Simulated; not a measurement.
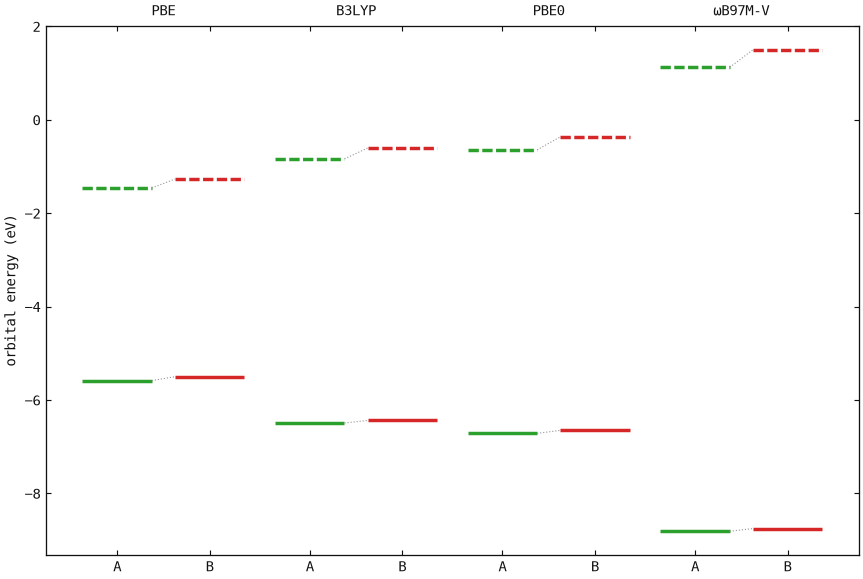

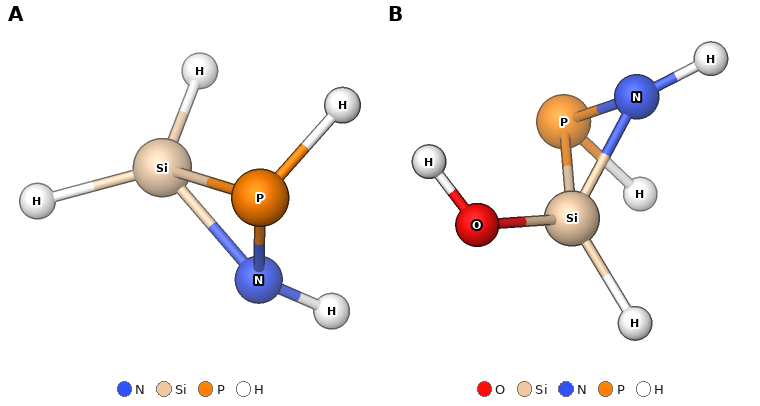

One change: A, SiPNH₄ (SMILES N1[SiH2]P1), becomes B, SiPNH₄O (SMILES O[Si@@H]1NP1). H on Si is replaced by OH. HOMO (solid) and LUMO (dashed) computed in def2-TZVPP at PBE0-D4/def2-TZVP geometries, both minima by their frequencies, gas phase. Empty levels above zero depend strongly on the basis.

What does the change do to HOMO and LUMO?

Answer. PBE: the HOMO rises by 0.08 eV, the LUMO rises by 0.19 eV, and the separation goes from 4.13 to 4.23 eV. B3LYP: the HOMO rises by 0.06 eV, the LUMO rises by 0.23 eV, and the separation goes from 5.66 to 5.83 eV. PBE0: the HOMO rises by 0.06 eV, the LUMO rises by 0.28 eV, and the separation goes from 6.07 to 6.29 eV. ωB97M-V: the HOMO rises by 0.06 eV, the LUMO rises by 0.37 eV, and the separation goes from 9.94 to 10.25 eV.

Do the functionals agree on the effect?

Answer. They agree on the direction for both levels; the HOMO shift lies between 0.06 and 0.08 eV and the LUMO shift between 0.19 and 0.37 eV, while the separations themselves differ by up to 6.0 eV between functionals.
